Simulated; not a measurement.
# BeSe2: from a guess to a relaxed structure

Where does this trial cell of BeSe2 go when cell and atoms are let free?

Computed with an electronic-structure code (DFT PBE, scalar-relativistic, plane waves, PAW, unless a step's input says otherwise).

**1. The starting structure**

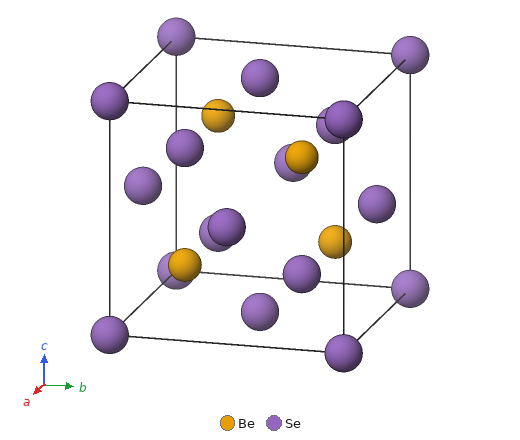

Start, viewed slightly off an axis; beryllium amber, selenium purple. Atoms on the faces are drawn again on the opposite ones. The cell drawn here is the conventional one.

Structure file:

```
CELL_PARAMETERS angstrom
0.00000 3.38290 3.38290
3.38290 0.00000 3.38290
3.38290 3.38290 0.00000
ATOMIC_POSITIONS crystal
Be 0.25000 0.25000 0.25000
Se 0.75000 0.75000 0.75000
Se 0.00000 0.00000 0.00000
```

The cell is invented: random cell by space group and Wyckoff sites (F-43m, No. 216). Its size is a rough estimate.

**2. Probe: one point on a coarse mesh**

Contents of input.yaml:

```yaml
crystal:
  lattice:
    - [0.0, 3.38290273, 3.38290273]
    - [3.38290273, 0.0, 3.38290273]
    - [3.38290273, 3.38290273, 0.0]
  atoms:
    - { symbol: Be, position: [0.25, 0.25, 0.25] }
    - { symbol: Se, position: [0.75, 0.75, 0.75] }
    - { symbol: Se, position: [0.0, 0.0, 0.0] }
basis:
  ecutwfc: 420
kpoints:
  mp_grid: { grid: [4, 4, 4] }
hamiltonian:
  xc: pbe
scf:
  occupations: { method: gaussian, width: 0.1 }
  lower_state_search: "off"
output:
  forces: true
  stress: true
  eigenvalues: true
```

Command:

```
> dft run input.yaml --threads 1 --pin off --max-ram 2048MiB --backend cpu --events-out ev --progress --plain --runs-dir out
```

The log of the run, cut to the lines that bear on the results:

```text
Warning: RAYON_NUM_THREADS=1 ignored (pool sized by the plan → 1); use --threads N
[...]
Pseudopotentials: kind: paw
Pseudopotential: Be, paw, valence charge 2, recommended cutoff 420 eV (normal), Be.paw
Pseudopotential: Se, paw, valence charge 16, recommended cutoff 420 eV (normal), Se.paw
Functional definition: PBE
[...]
Crystal: 3 atoms, lattice volume = 77.428 Å³
Basis set: ecut = 420 eV, 1459 PW (Γ), exchange–correlation on 64×64×64 points (8 copies of the dense FFT grid, shifted against one another)
Bands: 21, of which v1, the nominal top of the filled ones, is band 17 counted from 1 (16 counted from 0)
Symmetry: 24 space group operations
Space group: F-43m (ITA 216), of the structure as read, at distance tolerance 4.3e-5 Å
k-points: 8 of 64 (time reversal used)
[...]
SCF iter   1: F=—  HF=-11028.057649 eV  |F-HF|=—  |Δ(HF+E_count)|=         —  Δρ=3.90e-3  dr2=3.23e-2  ethr=1.77e-3  ⟨swp⟩=6.5  Hψ=767  notcnv=0
[...]
SCF iter   6: F=-11028.050771 eV  HF=-11028.050771 eV  |F-HF|=1.88e-9  |Δ(HF+E_count)|=   1.08e-7  Δρ=2.73e-6  dr2=7.39e-9  ethr=2.28e-10  ⟨swp⟩=5.0  Hψ=714  notcnv=0
[...]
SCF converged after 6 iterations
Free energy (F): -11028.050771 eV
[...]
E sigma→0 (E₀):  -11028.043463 eV
Entropy (-TS):   -0.014617 eV (-4.872 meV/atom)
Fermi energy:    5.355436 eV
[...]
--- Forces (eV/Å), atoms counted from 1 ---
  atom   1  Be     0.00000000     0.00000000    -0.00000000
  atom   2  Se     0.00000000     0.00000000     0.00000000
  atom   3  Se    -0.00000000    -0.00000000     0.00000000
[...]
--- Stress (GPa, compression-positive) ---
       -7.341502      -0.000000      -0.000000
       -0.000000      -7.341502       0.000000
       -0.000000       0.000000      -7.341502
  P = ⅓ Tr σ = -7.3415 GPa (-73.415 kbar)
--- Band table (eV; the first three rows and the last of 8) ---
  k-point 0: bands = ["-43.1415", "-43.1415", "-43.1404", "-43.1404", "-43.1404", "-42.5260", "-42.5260", "-42.5260", "-42.5250", "-42.5250", "-9.0517", "-5.4353", "2.2799", "2.2799", "2.2799", "3.9162", "3.9162", "3.9162", "4.5563", "9.0591", "9.0591"]
[...]
```

It took 1.3 s on 1 thread of Intel Xeon Platinum 8488C (Sapphire Rapids), shared host; peak memory 0.37 GiB.

From the probe: pressure -7.3 GPa, largest force 0.00 eV/Å, gap on this mesh none (metal). A guess like this is first relaxed loosely on the coarse mesh.

**3. Rough relaxation on the coarse mesh**

input.yaml: that of step 2 with these lines changed.

```diff
@@ -22 +22,6 @@
   eigenvalues: true
+relax:
+  adjacent_minimum: "off"
+  f_tol: 0.04
+  max_steps: 70
+  cell: { stress_tol: 0.4 }
```

Command:

```
> dft run input.yaml --threads 1 --pin off --max-ram 2048MiB --backend cpu --events-out ev --progress --plain --runs-dir out
```

The log of the run:

```text
Warning: RAYON_NUM_THREADS=1 ignored (pool sized by the plan → 1); use --threads N
Engine: dft, x86_64-unknown-linux-gnu
Pseudopotentials: kind: paw
Pseudopotential: Be, paw, valence charge 2, recommended cutoff 420 eV (normal), Be.paw
Pseudopotential: Se, paw, valence charge 16, recommended cutoff 420 eV (normal), Se.paw
Functional definition: PBE
  parameter kappa = 0.804
  parameter beta = 0.06672455060314922
  exchange = pbe_x(kappa = kappa, mu = beta*pi^2/3)
  correlation = pbe_c(beta = beta)
Crystal: 3 atoms, lattice volume = 77.428 Å³
Basis set: ecut = 420 eV, 1459 PW (Γ), exchange–correlation on 64×64×64 points (8 copies of the dense FFT grid, shifted against one another)
Bands: 21, of which v1, the nominal top of the filled ones, is band 17 counted from 1 (16 counted from 0)
Symmetry: 24 space group operations
Space group: F-43m (ITA 216), of the structure as read, at distance tolerance 4.3e-5 Å
k-points: 8 of 64 (time reversal used)
Non-local potential: Be, projectors of the file, l = 0: 2, l = 1: 2, l = 2: 1
Non-local potential: Se, projectors of the file, l = 0: 2, l = 1: 2, l = 2: 3, l = 3: 1
PAW form: soft (Blöchl's): semilocal exchange-correlation on the pseudo side does not see the compensation charge
PAW one-centre angular grid: Be, 110 points (default); XC on 64 Gauss nodes
PAW one-centre angular grid: Se, 590 points (default); XC on 64 Gauss nodes
Initial density: superposition of atomic densities (neutral atoms: chi_scale 0, normalization atom), corrected by the library's trained network
Initial wavefunctions: pseudopotential atomic-orbital guess
Functional: x = pbe(κ = 0.804, μ = 0.2195149727645171), c = pbe(β = 0.06672455060314922)
SCF iter   1: F=—  HF=-11028.057649 eV  |F-HF|=—  |Δ(HF+E_count)|=         —  Δρ=3.90e-3  dr2=3.23e-2  ethr=1.77e-3  ⟨swp⟩=6.5  Hψ=767  notcnv=0
preconditioner: auto → LDOS  [insulator: Δε(μ)=0.194 eV  Ē_g=7.927 eV  σ=0.100 eV  W_gap=0.81  n_scr=14 (ndim 8)  ℏωp=15.8 eV  f_vac=0.078  D(μ)=2.67/eV (n_scr^D=14)  ε∞_Penn≈5.0  β→1.0]
SCF iter   2: F=—  HF=-11028.052092 eV  |F-HF|=—  |Δ(HF+E_count)|=   5.56e-3  Δρ=1.66e-3  dr2=5.86e-3  ethr=9.51e-5  ⟨swp⟩=1.4  Hψ=239  notcnv=0
SCF iter   3: F=—  HF=-11028.050752 eV  |F-HF|=—  |Δ(HF+E_count)|=   1.34e-3  Δρ=1.41e-4  dr2=2.93e-5  ethr=1.72e-5  ⟨swp⟩=2.0  Hψ=198  notcnv=0
SCF iter   4: F=—  HF=-11028.050772 eV  |F-HF|=—  |Δ(HF+E_count)|=   1.99e-5  Δρ=2.98e-5  dr2=1.48e-6  ethr=8.62e-8  ⟨swp⟩=2.1  Hψ=239  notcnv=0
SCF iter   5: F=—  HF=-11028.050772 eV  |F-HF|=—  |Δ(HF+E_count)|=   3.20e-7  Δρ=9.78e-6  dr2=7.75e-8  ethr=4.34e-9  ⟨swp⟩=2.0  Hψ=306  notcnv=0
SCF iter   6: F=-11028.050771 eV  HF=-11028.050771 eV  |F-HF|=1.86e-9  |Δ(HF+E_count)|=   1.08e-7  Δρ=2.72e-6  dr2=7.38e-9  ethr=2.28e-10  ⟨swp⟩=5.0  Hψ=712  notcnv=0
SCF 1 converged in 6 iterations: F = -11028.050771 eV  dr2 = 7.38e-9
relax step   1: F+E_penalty+E_count = -11028.05077139 eV  Δ(F+E_penalty+E_count) = +0.000e0 eV  max|allowed force component| = 6.708e-17 eV/Å  Δτ_max = 0.0000 Å  P = -7.342 GPa  Ω = 77.428 Å³  (6 SCF iters, dr2 threshold 1.00e-7 eV, accepted)
Crystal: 3 atoms, lattice volume = 66.647 Å³
Basis set: ecut = 420 eV, 1291 PW (Γ), exchange–correlation on 64×64×64 points (8 copies of the dense FFT grid, shifted against one another)
Initial density: handed on by an earlier stage of this run
Initial wavefunctions: those handed on with the density
iter 1 solved again at ethr=7.12e-5 eV; its pass at ethr=3.10e-3 eV (dr2=2.42e-2 eV) is discarded
SCF iter   1: F=—  HF=-11028.419580 eV  |F-HF|=—  |Δ(HF+E_count)|=         —  Δρ=4.19e-3  dr2=2.41e-2  ethr=7.12e-5  ⟨swp⟩=1.0  Hψ=906  notcnv=0
preconditioner: auto → LDOS  [insulator: Δε(μ)=0.233 eV  Ē_g=8.529 eV  σ=0.100 eV  W_gap=0.88  n_scr=14 (ndim 8)  ℏωp=17.0 eV  f_vac=0.052  D(μ)=1.88/eV (n_scr^D=14)  ε∞_Penn≈5.0  β→1.0]
SCF iter   2: F=—  HF=-11028.412941 eV  |F-HF|=—  |Δ(HF+E_count)|=   6.64e-3  Δρ=8.22e-4  dr2=6.01e-4  ethr=7.08e-5  ⟨swp⟩=2.0  Hψ=229  notcnv=0
SCF iter   3: F=—  HF=-11028.413117 eV  |F-HF|=—  |Δ(HF+E_count)|=   1.76e-4  Δρ=2.71e-4  dr2=6.92e-5  ethr=1.77e-6  ⟨swp⟩=2.0  Hψ=307  notcnv=0
SCF iter   4: F=—  HF=-11028.412954 eV  |F-HF|=—  |Δ(HF+E_count)|=   1.63e-4  Δρ=1.12e-4  dr2=1.45e-5  ethr=2.04e-7  ⟨swp⟩=2.0  Hψ=307  notcnv=0
SCF iter   5: F=-11028.412945 eV  HF=-11028.412945 eV  |F-HF|=1.49e-7  |Δ(HF+E_count)|=   9.00e-6  Δρ=1.60e-5  dr2=2.71e-7  ethr=8.82e-10  ⟨swp⟩=3.8  Hψ=878  notcnv=0
SCF 2 converged in 5 iterations: F = -11028.412945 eV  dr2 = 2.71e-7
relax step   2: F+E_penalty+E_count = -11028.41294466 eV  Δ(F+E_penalty+E_count) = -3.622e-1 eV  max|allowed force component| = 5.975e-17 eV/Å  Δτ_max = 0.0000 Å  P = -2.669 GPa  Ω = 66.647 Å³  energy of the carried Pulay correction = +5.790e-4 eV  (5 SCF iters, dr2 threshold 3.00e-7 eV, accepted)
Crystal: 3 atoms, lattice volume = 61.748 Å³
Basis set: ecut = 420 eV, 1243 PW (Γ), exchange–correlation on 64×64×64 points (8 copies of the dense FFT grid, shifted against one another)
iter 1 solved again at ethr=2.47e-5 eV; its pass at ethr=3.10e-3 eV (dr2=8.38e-3 eV) is discarded
SCF iter   1: F=—  HF=-11028.439479 eV  |F-HF|=—  |Δ(HF+E_count)|=         —  Δρ=2.54e-3  dr2=8.35e-3  ethr=2.47e-5  ⟨swp⟩=1.0  Hψ=889  notcnv=0
preconditioner: auto → LDOS  [insulator: Δε(μ)=0.265 eV  Ē_g=8.921 eV  σ=0.100 eV  W_gap=0.92  n_scr=14 (ndim 8)  ℏωp=17.7 eV  f_vac=0.047  D(μ)=1.42/eV (n_scr^D=14)  ε∞_Penn≈4.9  β→1.0]
SCF iter   2: F=—  HF=-11028.437072 eV  |F-HF|=—  |Δ(HF+E_count)|=   2.41e-3  Δρ=5.15e-4  dr2=1.96e-4  ethr=2.46e-5  ⟨swp⟩=2.0  Hψ=203  notcnv=0
SCF iter   3: F=—  HF=-11028.437078 eV  |F-HF|=—  |Δ(HF+E_count)|=   5.81e-6  Δρ=1.28e-4  dr2=1.42e-5  ethr=5.76e-7  ⟨swp⟩=2.0  Hψ=307  notcnv=0
SCF iter   4: F=—  HF=-11028.437048 eV  |F-HF|=—  |Δ(HF+E_count)|=   3.01e-5  Δρ=8.23e-5  dr2=6.61e-6  ethr=4.19e-8  ⟨swp⟩=2.0  Hψ=307  notcnv=0
SCF iter   5: F=—  HF=-11028.437047 eV  |F-HF|=—  |Δ(HF+E_count)|=   9.73e-7  Δρ=2.10e-5  dr2=4.50e-7  ethr=1.94e-8  ⟨swp⟩=2.0  Hψ=200  notcnv=0
SCF iter   6: F=-11028.437047 eV  HF=-11028.437047 eV  |F-HF|=1.16e-8  |Δ(HF+E_count)|=   6.44e-8  Δρ=3.98e-6  dr2=1.76e-8  ethr=8.82e-10  ⟨swp⟩=5.0  Hψ=712  notcnv=0
SCF 3 converged in 6 iterations: F = -11028.437047 eV  dr2 = 1.76e-8
relax step   3: F+E_penalty+E_count = -11028.43704662 eV  Δ(F+E_penalty+E_count) = -2.410e-2 eV  max|allowed force component| = 9.676e-17 eV/Å  Δτ_max = 0.0000 Å  P = +1.390 GPa  Ω = 61.748 Å³  energy of the carried Pulay correction = +8.719e-4 eV  (6 SCF iters, dr2 threshold 3.00e-7 eV, accepted)
Crystal: 3 atoms, lattice volume = 63.342 Å³
iter 1 solved again at ethr=3.12e-6 eV; its pass at ethr=3.10e-3 eV (dr2=1.06e-3 eV) is discarded
SCF iter   1: F=—  HF=-11028.443419 eV  |F-HF|=—  |Δ(HF+E_count)|=         —  Δρ=8.80e-4  dr2=1.06e-3  ethr=3.12e-6  ⟨swp⟩=1.0  Hψ=888  notcnv=0
preconditioner: auto → LDOS  [insulator: Δε(μ)=0.273 eV  Ē_g=8.831 eV  σ=0.100 eV  W_gap=0.92  n_scr=14 (ndim 8)  ℏωp=17.5 eV  f_vac=0.053  D(μ)=1.34/eV (n_scr^D=8)  ε∞_Penn≈4.9  β→1.0]
SCF iter   2: F=—  HF=-11028.443124 eV  |F-HF|=—  |Δ(HF+E_count)|=   2.95e-4  Δρ=1.93e-4  dr2=3.26e-5  ethr=3.11e-6  ⟨swp⟩=2.0  Hψ=203  notcnv=0
SCF iter   3: F=—  HF=-11028.443110 eV  |F-HF|=—  |Δ(HF+E_count)|=   1.39e-5  Δρ=4.26e-5  dr2=1.72e-6  ethr=9.60e-8  ⟨swp⟩=2.0  Hψ=307  notcnv=0
SCF iter   4: F=—  HF=-11028.443108 eV  |F-HF|=—  |Δ(HF+E_count)|=   2.53e-6  Δρ=2.34e-5  dr2=5.74e-7  ethr=8.82e-10  ⟨swp⟩=5.2  Hψ=820  notcnv=0
SCF iter   5: F=-11028.443108 eV  HF=-11028.443108 eV  |F-HF|=2.49e-9  |Δ(HF+E_count)|=   1.73e-7  Δρ=4.56e-6  dr2=2.22e-8  ethr=8.82e-10  ⟨swp⟩=5.0  Hψ=758  notcnv=0
SCF 4 converged in 5 iterations: F = -11028.443108 eV  dr2 = 2.22e-8
relax step   4: F+E_penalty+E_count = -11028.44310768 eV  Δ(F+E_penalty+E_count) = -6.061e-3 eV  max|allowed force component| = 1.014e-16 eV/Å  Δτ_max = 0.0000 Å  P = -0.118 GPa  Ω = 63.342 Å³  energy of the carried Pulay correction = +7.744e-4 eV  (5 SCF iters, dr2 threshold 3.00e-7 eV, accepted)
Basis set: ecut = 420 eV, 1243 PW (Γ), exchange–correlation on 60×60×60 points (8 copies of the dense FFT grid, shifted against one another)
Initial wavefunctions: pseudopotential atomic-orbital guess (no wavefunctions were taken with the density)
iter 1 solved again at ethr=4.30e-7 eV; its pass at ethr=3.10e-3 eV (dr2=1.46e-4 eV) is discarded
SCF iter   1: F=—  HF=-11028.442350 eV  |F-HF|=—  |Δ(HF+E_count)|=         —  Δρ=6.80e-5  dr2=3.34e-7  ethr=4.30e-7  ⟨swp⟩=2.1  Hψ=1120  notcnv=0
preconditioner: auto → LDOS  [insulator: Δε(μ)=0.269 eV  Ē_g=8.821 eV  σ=0.100 eV  W_gap=0.92  n_scr=14 (ndim 8)  ℏωp=17.5 eV  f_vac=0.055  D(μ)=1.38/eV (n_scr^D=14)  ε∞_Penn≈4.9  β→1.0]
SCF iter   2: F=—  HF=-11028.442348 eV  |F-HF|=—  |Δ(HF+E_count)|=   1.72e-6  Δρ=1.89e-5  dr2=3.05e-7  ethr=9.82e-10  ⟨swp⟩=3.0  Hψ=372  notcnv=0
SCF iter   3: F=—  HF=-11028.442347 eV  |F-HF|=—  |Δ(HF+E_count)|=   1.03e-6  Δρ=6.52e-6  dr2=1.82e-8  ethr=8.98e-10  ⟨swp⟩=2.1  Hψ=315  notcnv=0
SCF iter   4: F=-11028.442347 eV  HF=-11028.442347 eV  |F-HF|=8.00e-11  |Δ(HF+E_count)|=   2.83e-9  Δρ=1.12e-6  dr2=3.85e-10  ethr=5.65e-12  ⟨swp⟩=3.0  Hψ=747  notcnv=0
SCF 5 converged in 4 iterations: F = -11028.442347 eV  dr2 = 3.85e-10
relax step   5: F+E_penalty+E_count = -11028.44234733 eV  Δ(F+E_penalty+E_count) = +7.603e-4 eV  max|allowed force component| = 9.560e-17 eV/Å  Δτ_max = 0.0000 Å  P = -0.119 GPa  Ω = 63.342 Å³  stress off target by 1.19e-1 GPa  SCF on the basis re-selected at this cell (its energy is not comparable with the rows above)  (4 SCF iters)
basis re-selected at this cell: Δ(F+E_penalty+E_count) = +7.603e-4 eV, ΔP = -0.001 GPa vs the last step (what re-selecting the basis moved, of the pressure what is left beyond the Pulay correction that the steps carried, after the strain that the cell walked since its last selection, with what the two solves' SCF thresholds leave and, on support functions, any second-order correction that the steps lacked; it is no measure of the basis error at this ecutwfc). The dense FFT grid was sized anew with the basis: this SCF ran on 30×30×30 points, the steps before it on 32×32×32, so part of this shift can come from that change (see relax.cell in the input reference). This SCF's stress stands 1.19e-1 GPa from its target on what of the cell is left free (relax.cell.stress_tol is 4.00e-1 GPa) and its largest allowed force component is 9.56e-17 eV/Å (relax.f_tol is 4.00e-2 eV/Å): within both
SCF converged after 4 iterations
Free energy (F): -11028.442347 eV
Harris-Foulkes:  -11028.442347 eV  (|F-HF|=8.00e-11)
Internal energy: -11028.435440 eV  (E = F + TS)
E sigma→0 (E₀):  -11028.438894 eV
Entropy (-TS):   -0.006907 eV (-2.302 meV/atom)
Fermi energy:    7.777089 eV
--- Per-component energies (eV) ---
  E_band       = -792.484330
  E_kinetic    = 249.107954
  E_local      = -5299.181070  (includes V_loc(G=0)·N_el)
  E_nonlocal   = -1183.847997
  E_hartree    = 2610.441330
  E_xc         = -224.761478
  E_vxc        = -212.716626  (∫ρ·V_xc dr)
  E_paw        = -3883.443562  (= ΣΔE_a)
  E_vpaw       = 433.272694  (= ΣTr[D̂ρ^β])
  E_aug_tail   = -0.001169  (compensation charges beyond the density's cutoff)
  E_ewald      = -3296.749448
  E_smearing   = -0.006907  (= −TS)
  E_closure    = 0.000000  (closes the sum)
  Σ components = -11028.442347   (vs F -11028.442347, Δ=0.00e0)
--- Forces (eV/Å), atoms counted from 1 ---
  atom   1  Be     0.00000000     0.00000000     0.00000000
  atom   2  Se     0.00000000     0.00000000     0.00000000
  atom   3  Se    -0.00000000    -0.00000000    -0.00000000
  max |Σ_I F_I| component: 3.70e-17 eV/Å
--- Stress (GPa, compression-positive) ---
       -0.118769      -0.000000      -0.000000
       -0.000000      -0.118769      -0.000000
       -0.000000      -0.000000      -0.118769
  P = ⅓ Tr σ = -0.1188 GPa (-1.188 kbar)
--- Band table (eV; the first three rows and the last of 8) ---
  k-point 0: bands = ["-41.0085", "-41.0085", "-41.0083", "-41.0083", "-41.0083", "-40.3696", "-40.3696", "-40.3696", "-40.3672", "-40.3672", "-7.9229", "-2.6232", "3.9892", "3.9892", "3.9892", "5.8557", "5.8557", "5.8557", "7.3555", "11.6886", "11.6886"]
  k-point 1: bands = ["-41.0085", "-41.0085", "-41.0083", "-41.0083", "-41.0082", "-40.3697", "-40.3696", "-40.3696", "-40.3672", "-40.3672", "-7.5151", "-3.5086", "2.9260", "3.4562", "3.4562", "6.5384", "6.5384", "6.6832", "9.2932", "11.1112", "11.1112"]
  k-point 2: bands = ["-41.0085", "-41.0085", "-41.0083", "-41.0083", "-41.0082", "-40.3697", "-40.3695", "-40.3695", "-40.3672", "-40.3672", "-6.8890", "-4.5522", "2.2277", "3.1223", "3.1223", "6.8129", "6.8129", "8.8492", "9.1426", "11.7856", "11.7856"]
  k-point 7: bands = ["-41.0085", "-41.0085", "-41.0083", "-41.0082", "-41.0081", "-40.3698", "-40.3695", "-40.3695", "-40.3672", "-40.3672", "-6.0441", "-5.5071", "1.4398", "1.7772", "5.2341", "6.1302", "7.1711", "8.5924", "10.8544", "11.1798", "12.4151"]
--- Relaxed structure (4 steps of the walk, 4 accepted, 1 SCFs on fresh bases) ---
  F+E_penalty+E_count = -11028.44234733 eV   max|allowed force component| = 9.560e-17 eV/Å   (the final SCF, on the basis selected at the relaxed cell)
  cell:  # Å, volume = 63.3423 Å³
    - [8.967854777896239e-33, 3.1638897760203473, 3.1638897760203473]
    - [3.1638897760203473, 1.044551266743596e-32, 3.1638897760203473]
    - [3.1638897760203473, 3.1638897760203473, 6.878752244409046e-33]
  atoms:
    - { symbol: Be, position: [0.24999999999999997, 0.24999999999999997, 0.24999999999999997] }
    - { symbol: Se, position: [0.75, 0.75, 0.75] }
    - { symbol: Se, position: [-1.0777408255049232e-33, 1.5157954236925443e-33, 1.1409978071926664e-33] }
```

Run time: 11 s. Hardware: 1 thread of Intel Xeon Platinum 8488C (Sapphire Rapids), shared host; peak memory 0.38 GiB.

Step by step:

| step | energy from step 1 (eV/cell) | largest force component (eV/Å) | pressure (GPa) | volume (Å³) |
| --- | --- | --- | --- | --- |
| 1 | 0.0000 | 0.0000 | -7.34 | 77.43 |
| 2 | -0.3622 | 0.0000 | -2.67 | 66.65 |
| 3 | -0.3863 | 0.0000 | 1.39 | 61.75 |
| 4 | -0.3923 | 0.0000 | -0.12 | 63.34 |
| 5 | -0.3916 | 0.0000 | -0.12 | 63.34 |

Step 1 is the start. Step 5 repeats the geometry before it on a plane-wave basis chosen anew for that cell, so its energy need not be comparable with the rows above.

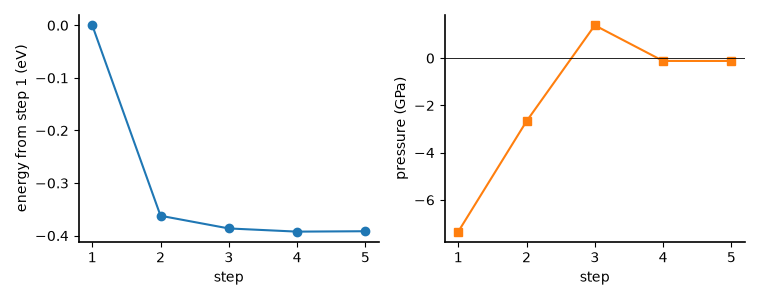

Energy and pressure along the relaxation.

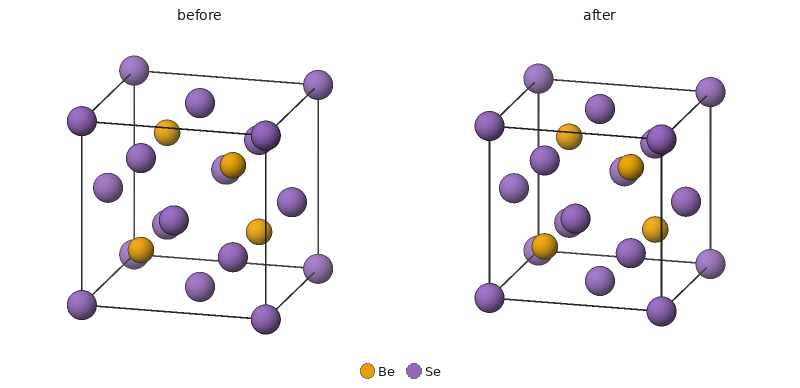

The structure before (left) and after (right) the relaxation, drawn at the same scale.

Lengths and angles in the start's conventional setting:

|  | before | after | change |
| --- | --- | --- | --- |
| a (Å) | 6.766 | 6.328 | -6.5 % |
| b (Å) | 6.766 | 6.328 | -6.5 % |
| c (Å) | 6.766 | 6.328 | -6.5 % |
| volume (Å³/atom) | 25.81 | 21.11 | -18.2 % |
| shortest distance (Å) | 2.930 | 2.740 | -6.5 % |
| space group (0.01 Å) | F-43m | F-43m | same |

Forces and stress were held to the start's 24 operations: a distortion of lower symmetry was not tested.

[end of part 1 of 2]
